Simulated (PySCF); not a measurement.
## Excited-state calculation, with input and output: C4H7B

- system: C4H7B, SMILES BC(C)=C=C
- method: TDDFT PBE0/def2-SVPD, vertical, gas phase, core orbitals frozen in the response (PySCF 2.14.0)

The geometry comes from this level: GFN2-xTB.

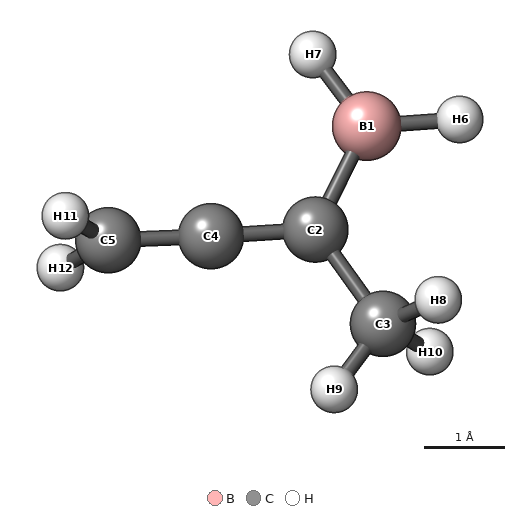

**Figure 1.** The input geometry (ball-and-stick view, seen at a tilt; atoms are numbered from 1 in the order of the input). Bond lengths as drawn: B–C 1.54 Å, B–H 1.17 Å, C–C 1.29 to 1.51 Å and C–H 1.08 to 1.09 Å.

## Summary

| quantity | value |
| --- | --- |
| outcome | converged |
| total energy | −181.048513 hartree |
| HOMO | −7.76 eV |
| LUMO | −1.84 eV |
| dipole moment | 1.21 D |
| mean polarisability | 67.13 a.u. |
| lowest singlet excitation | 4.31 eV |
| hardware | 1 CPU thread, shared host |
| wall time | 13 s |
| peak memory | 0.63 GiB |

## Input file
```
{"job": {"kind": "uv", "xc": "PBE0", "basis": "def2-SVPD", "nstates": 6, "ntriplets": 2}, "charge": 0, "multiplicity": 1}
B     -0.953453     1.296945     0.778500
C     -0.312462     0.091006     0.072573
C     -1.160431    -1.039771    -0.467861
C      0.993526     0.041348    -0.062447
C      2.279398     0.022262    -0.180586
H     -2.116005     1.350044     0.899572
H     -0.275647     2.156096     1.190648
H     -1.885351    -0.649420    -1.180140
H     -0.552297    -1.795366    -0.961830
H     -1.710900    -1.508557     0.346454
H      2.780752     0.452827    -1.033004
H      2.914068    -0.418099     0.572093
```

The first line tells a small driver script what to run in PySCF; the rest is the geometry in Å.

Command:
```bash
OMP_NUM_THREADS=1 python <driver script> task.json out
```

## The program's output
```
coarse grid: 9776 points
cycle   1  E = -180.9901710002  dE =  4.003e-01  |g| = 3.077e-01  |ddm| = 7.347e+00
cycle   2  E = -180.9903611114  dE = -1.901e-04  |g| = 3.235e-01  |ddm| = 1.702e+00
cycle   3  E = -181.0173117465  dE = -2.695e-02  |g| = 8.221e-02  |ddm| = 7.582e-01
cycle   4  E = -181.0189610051  dE = -1.649e-03  |g| = 2.519e-02  |ddm| = 2.378e-01
cycle   5  E = -181.0191343031  dE = -1.733e-04  |g| = 5.604e-03  |ddm| = 5.153e-02
cycle   6  E = -181.0191447248  dE = -1.042e-05  |g| = 1.197e-03  |ddm| = 1.598e-02
cycle   7  E = -181.0191450925  dE = -3.677e-07  |g| = 3.779e-04  |ddm| = 4.078e-03
final grid: 93648 points
cycle   8  E = -181.0485031719  dE = -2.420e-05  |g| = 5.646e-03  |ddm| = 1.238e-01
cycle   9  E = -181.0485030779  dE =  9.395e-08  |g| = 5.747e-03  |ddm| = 2.319e-02
cycle  10  E = -181.0485124044  dE = -9.326e-06  |g| = 8.455e-04  |ddm| = 1.001e-02
cycle  11  E = -181.0485125882  dE = -1.839e-07  |g| = 1.821e-04  |ddm| = 1.758e-03
cycle  12  E = -181.0485125966  dE = -8.379e-09  |g| = 5.483e-05  |ddm| = 3.928e-04
cycle  13  E = -181.0485125975  dE = -9.201e-10  |g| = 7.637e-06  |ddm| = 1.549e-04
```

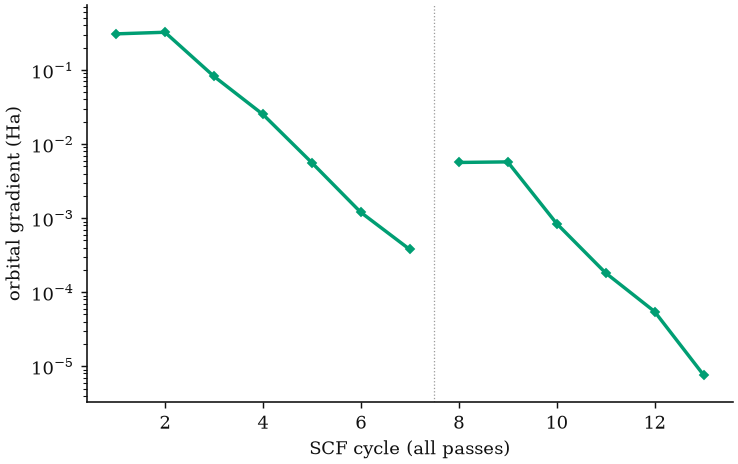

**Figure 2.** Convergence of the self-consistent field: orbital gradient against the SCF cycle. The dotted line marks the change from a coarse to the final integration grid. The first 7 cycles use a coarse grid, the final grid takes over at cycle 8, and the field converges after 13 cycles in all.

```
converged SCF energy = -181.0485125975

Static polarisability (au): isotropic 67.127, principal 45.076 59.549 96.757

Singlet excitations
state   eV       nm        f      main configurations
  1   4.3105    287.6   0.00022   H->L 0.98
  2   5.3025    233.8   0.22570   H-1->L 0.96
  3   5.6113    221.0   0.00007   H-2->L 0.99
  4   6.3412    195.5   0.00126   H-1->L+1 0.68, H-3->L 0.24
  5   6.4742    191.5   0.00236   H-3->L 0.70, H-1->L+1 0.24
  6   7.2276    171.5   0.07637   H->L+2 0.48, H->L+1 0.45

Triplet excitations (Tamm-Dancoff, eV): 3.5106 3.9739
```

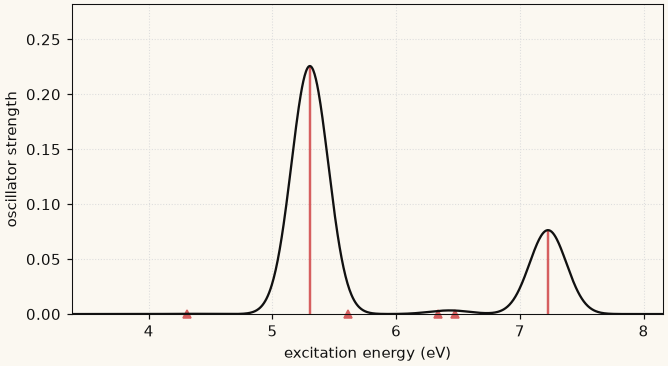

**Figure 3.** Computed excitations as sticks (degenerate states added up, dark ones marked on the axis), with a Gaussian envelope of 0.35 eV full width at half maximum, scaled to the tallest. Of the 6 states the lowest lies at 4.31 eV (f = 0.000); the strongest line is at 5.30 eV, or 234 nm (f = 0.226).

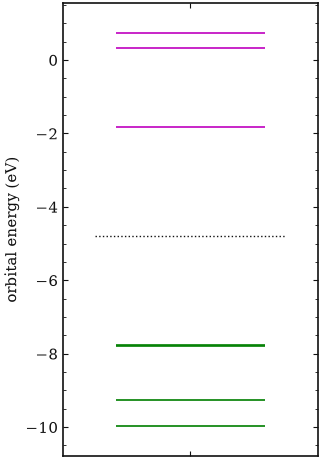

**Figure 4.** Orbital energies near the frontier; the dotted line parts filled from empty levels, and levels within 0.02 eV of each other stand side by side. Highest filled −7.76 eV, lowest empty −1.84 eV, 5.92 eV apart.

Hardware used: one thread of Arm Neoverse V1. The machine was shared with other jobs.
